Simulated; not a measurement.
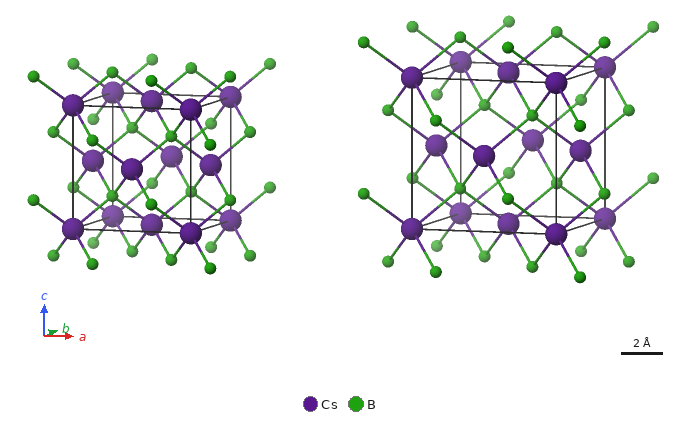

Two geometries of solid CsB (built on the zinc blende_216 type) (coarse preliminary run), drawn at one scale. One is the start of a relaxation, the other its converged end. Style: ball-and-stick. Shown: the conventional cell (4 times the calculation's cell), slightly off an axis. Lengths and directions refer to the drawn axes.

Method: DFT PBE, scalar-relativistic, plane waves, PAW. Set-up: plane-wave cutoff 420 eV; k-point mesh 6 × 6 × 6; occupations gaussian; smearing width 0.1 eV; no spin polarisation; cell and atoms relaxed; force threshold 0.04 eV/Å; at most 70 steps.

> Which of the two is the end point?

The right one is the relaxed one. Case: zinc blende type (F-43m, No. 216). No atom moves by more than 0.005 Å relative to the cell. The drawn cell changes as follows: a = b = c 6.145 → 7.524 Å (+22.4 %); the volume changes by +83.5 %. Among the contacts that change: B–Cs 2.661 → 3.258 Å. The space group stays F-43m (No. 216). After 5 accepted moves (7 points after the start) the energy has fallen by 456 meV per atom. All forces vanish by symmetry, so only the cell relaxes. The pressure goes from 9.29 to 0.17 GPa. At 2 points the geometry stayed and the basis and grid were re-selected for the new cell (energy shift of 19.9 meV per atom at most each time). The run took 19 s on 1 thread of Arm Neoverse V1 (shared host), peak memory 0.35 GiB.
